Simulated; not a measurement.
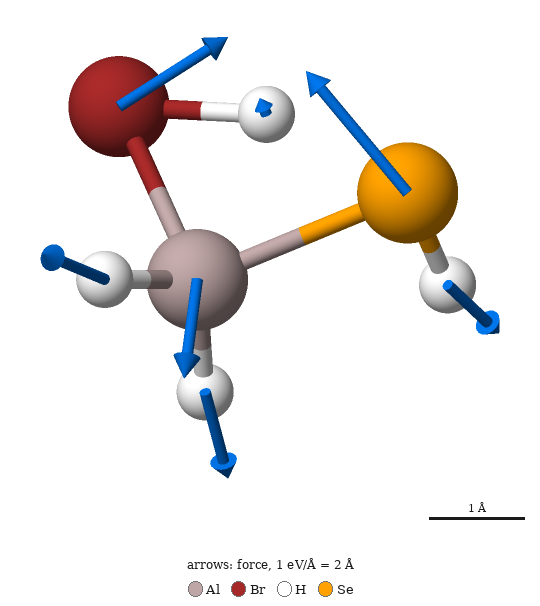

Starting geometry of AlH4SeBr with the computed forces as blue arrows. The picture is a ball-and-stick view, seen at a tilt.

The reaction that was planned forms Al1–Se6, Br2–H5 and breaks Al1–Br2, H5–Se6 (atoms numbered from 1 in input order).

These are results of RKS PBE0-D4/def2-SVP, not measurements. Settings: held fixed: the distance between atoms 1 (Al) and 6 (Se), the distance between atoms 2 (Br) and 5 (H), the distance between atoms 1 (Al) and 2 (Br), the distance between atoms 5 (H) and 6 (Se), counting from 1; force threshold 0.04 eV/Å; at most 150 steps.

Q: Is this structure relaxed? If not, where do the atoms go?

A: It isn't relaxed: the largest force vector, on the Se atom, is 0.84 eV/Å. The final displacements have little in common with the starting forces (cosine between the two patterns 0.30). The largest move after the best rigid fit is that of an H atom, 0.28 Å. By element the largest moves are H 0.28 Å, Br 0.15 Å, Se 0.14 Å, Al 0.14 Å. Some distances before and after: Al–H 1.537 → 1.584 Å, H–Se 1.450 → 1.473 Å. Among the angles between lasting bonds that change: H–Al–Se 118.9° → 109.6°, Al–Br–H 57.9° → 66.3°, Al–Se–H 85.8° → 93.6°. The energy falls by 0.133 eV in 7 geometry steps. Largest force component left free by the constraints: 0.57 eV/Å at the start, 0.01 eV/Å at the end.

Timing: the PBE0-D4/def2-SVP run behind this (7 atoms in its input) took 36 s on 3 threads of Intel Xeon at 2.3 GHz. Command: `dft run in.yaml --threads 3 --pin off --events-out ev --progress --plain --max-ram 6092MiB`. The host was shared, and the program was a development build.
